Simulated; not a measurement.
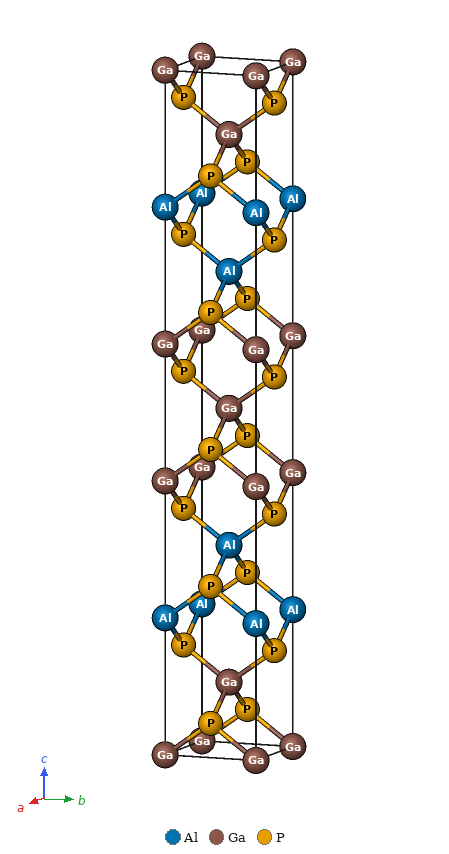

We look at a ball-and-stick model of the crystal slightly off an axis. The parallelepiped is the conventional unit cell.

Al$_{2}$Ga$_{3}$P$_{5}$, space group I-4m2 (No. 119), a = 3.894 Å, b = 3.894 Å, c = 27.534 Å, α = 90.00°, β = 90.00°, γ = 90.00°. The cell started as a structure type filled with these elements by a generator (whether the compound takes this form wasn't checked). Earlier steps of the study, as a rule a relaxation of our own, may have changed the cell and positions, so they can lie some per cent off the listed ones. It went into a calculation with the program.

This one geometry was computed with an electronic-structure code (DFT, plane waves, PAW) at three levels of theory: PBE, PBEsol and r2SCAN.

### Which level gives the highest pressure at this volume, and what does that say about its equilibrium volume?

Highest: PBE (0.0 GPa), which points to the largest equilibrium volume. Lowest, with the smallest volume: PBEsol (-2.4 GPa) and r2SCAN (-2.0 GPa). Levels within 0.5 GPa of each other can't be told apart.

### How does the band gap change with the level of theory?

PBEsol: a gap of 1.45 eV, direct; PBE: a gap of 1.58 eV, direct; r2SCAN: a gap of 1.87 eV, direct.

### Collect the results in a table.

| level | cutoff (eV) | k-mesh of the run's cell | gap (eV) | pressure (GPa) |
| --- | --- | --- | --- | --- |
| PBE | 420 | 10×10×10 | 1.58 | 0.0 |
| PBEsol | 420 | 10×10×10 | 1.45 | -2.4 |
| r2SCAN | 500 | 10×10×10 | 1.87 | -2.0 |

Gaps are taken on the k-mesh, the band path or extra points of each run.

Wall times with 10 atoms in the input: PBE single point, 4.2 min; PBEsol single point, 4.8 min; r2SCAN single point, 7.8 min. They ran on 4 threads of AMD EPYC (Zen 3). Launch command: `dft run input.yaml --threads 4 --pin off --max-ram 8192MiB --backend cpu --events-out ev --progress --plain --runs-dir out`. This isn't a like-for-like benchmark. The hosts were shared with other jobs. The program was a development build.
